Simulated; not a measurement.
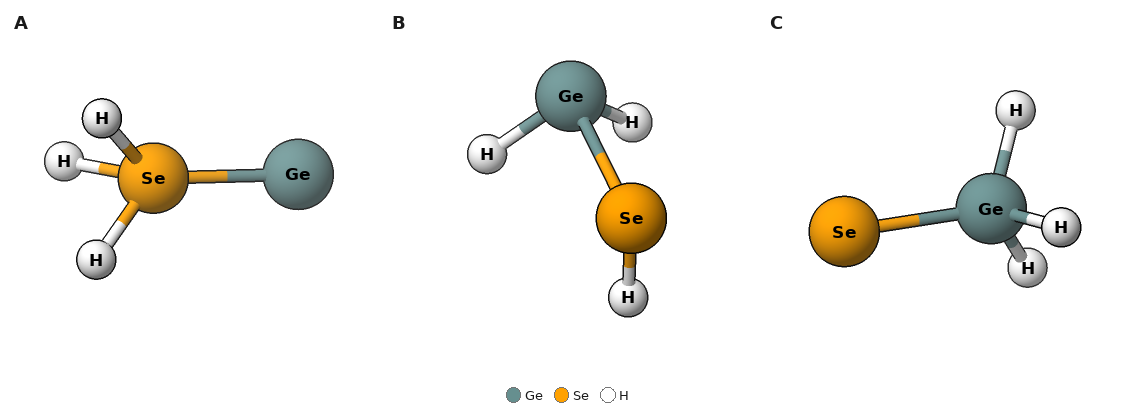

3 stationary structures of one formula. The species has charge −1 and is a spin singlet. Geometries: PBE0-D4/def2-TZVPD. Electronic energies: PBE-D4/def2-TZVPPD, without zero-point energy. No frequency run is at hand to confirm each as a minimum.

Rank them by energy, lowest first.

Answer. C is lowest; B lies 0.561 eV above it, A lies 5.426 eV above it.

Time and hardware: 3 timed runs behind this (PBE-D4/def2-TZVPPD; inputs of 5 atoms) took 1.3 to 3.4 s of wall time each, on 2 threads of AMD EPYC 9R14. The hosts were shared, and the program was a development build.
